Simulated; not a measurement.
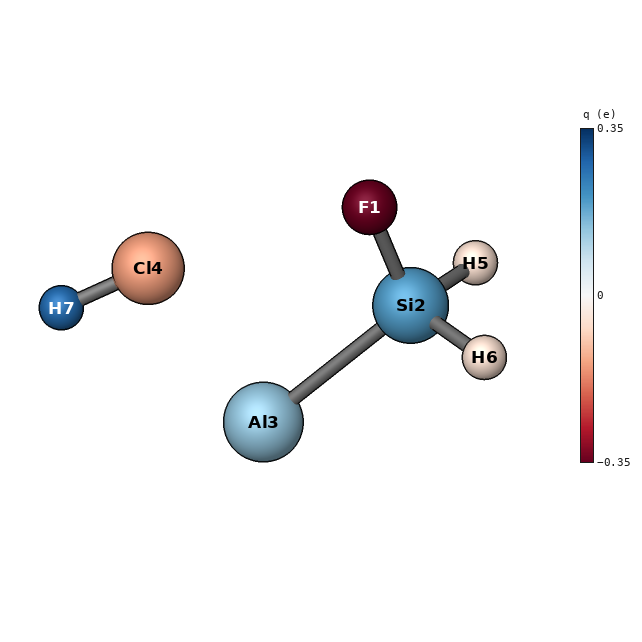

Atoms are coloured by their Mulliken charges. The computed structure is the end point of a PBE0-D4/def2-TZVP optimisation. No frequency run is at hand to confirm it as a minimum. Properties computed with RKS PBE0-D4/def2-TZVP.

**Which atom carries the highest charge (most positive or least negative)?**

H7 (0.27 e).

**And the lowest?**

F1 (−0.35 e).

Give the Mulliken charges atom by atom.

```csv
atom,value (e)
F1,−0.35
Si2,0.19
Al3,0.14
Cl4,−0.15
H5,−0.05
H6,−0.05
H7,0.27
```

Mulliken values depend strongly on the basis set and can even reverse the polarity of a bond.

Cost: the PBE0-D4/def2-TZVP run behind this (7 atoms in its input) took 29 s on 2 threads of Arm Neoverse V1. The host was shared, and the program was a development build.
